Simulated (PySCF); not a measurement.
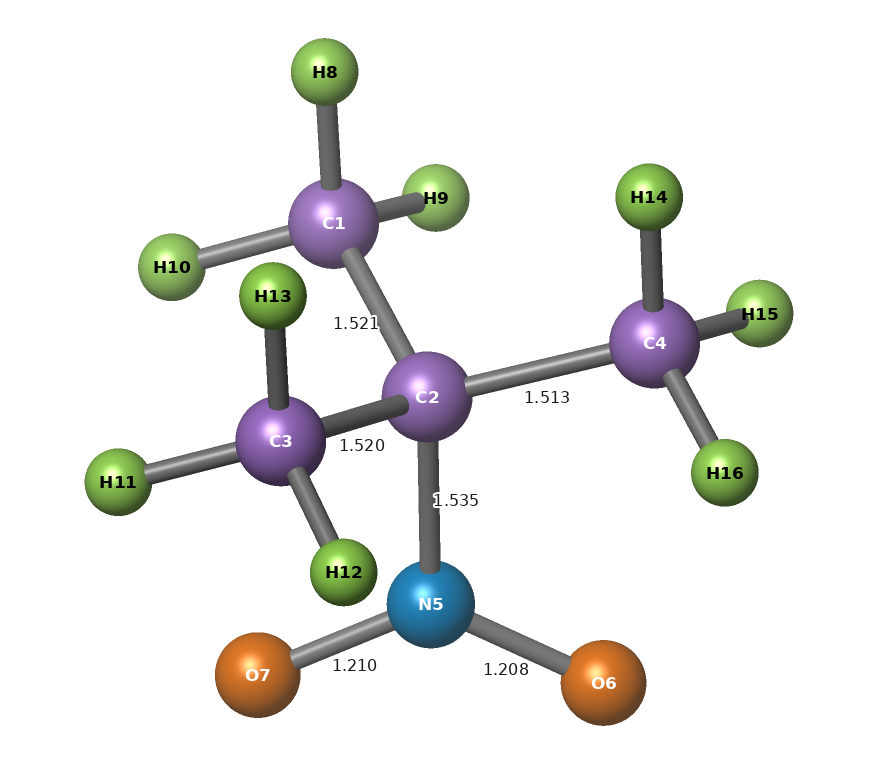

The numbers beside the sticks are distances in Å. Sticks don't show bond order. The geometry was computed by an optimisation with PBE0-D3(BJ)/def2-TZVP. No frequency run is at hand to confirm it as a minimum.

**Assign a bond order to each marked bond.**

C1–C2 single; C2–C3 single; C2–C4 single; C2–N5 single; N5–O6 delocalised (between two orders); N5–O7 delocalised (between two orders). This is one Lewis structure.

**Give the structure as SMILES.**

CC(C)(C)[N+](=O)[O-]

Run time: the PBE0-D3(BJ)/def2-TZVP geometry optimisation behind this (16 atoms in its input) took 6.6 min of wall time on one thread of Arm Neoverse V1, with a peak memory of 1.3 GiB. The host was shared with other jobs.
